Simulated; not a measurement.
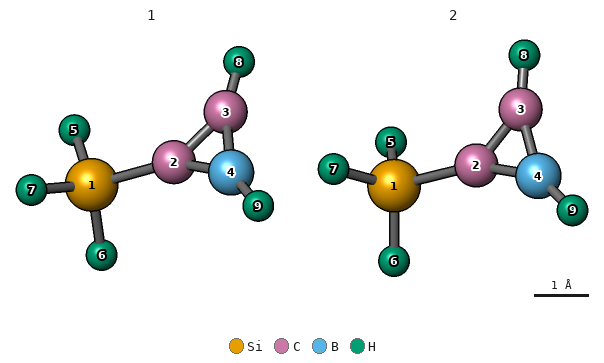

Two geometries of C2H5BSi, drawn at one scale. One is the start of a relaxation, the other its converged end. Style: ball-and-stick. Shown at a tilt.

Theory: RKS PBE0-D4/def2-SVP. Settings: no spin polarisation; force threshold 0.015 eV/Å; at most 40 steps.

Which geometry has the lower energy?

Structure 1 is the relaxed one. The run was meant to prepare an end point of a later path (torsion) calculation, from a guessed geometry; whether the relaxed structure still is that end point isn't judged here. Over 13 accepted moves (14 points after the start) the energy falls by 1.63 kcal/mol. Largest force component: 1.7 eV/Å at the start, 0.012 eV/Å at the end. The line search rejected the trial step at point 3 of the run, counted from 0. The largest move after the best rigid fit is that of H8, 0.45 Å. By element the largest moves are H 0.45 Å, C 0.19 Å, B 0.15 Å, Si 0.03 Å. Among the contacts that change: B4–H9 1.151 → 1.195 Å, Si1–H6 1.465 → 1.493 Å, Si1–H5 1.467 → 1.495 Å, C3–H8 1.072 → 1.093 Å. Among the angles between lasting bonds that change: Si1–C2–C3 138.7° → 142.3°, Si1–C2–B4 159.6° → 156.0°. Among other motions, torsion angles change about Si1–C2 by about 30°.

Time and hardware: the PBE0-D4/def2-SVP relaxation behind this (9 atoms in its input) took 57 s of wall time on one thread of Arm Neoverse V1, with a peak memory of 0.16 GiB. Command: `dft run input.yaml --threads 1 --pin off --max-ram 2048MiB --backend cpu --events-out ev --progress --plain --runs-dir out`. The host was shared with other jobs. The program was a development build.
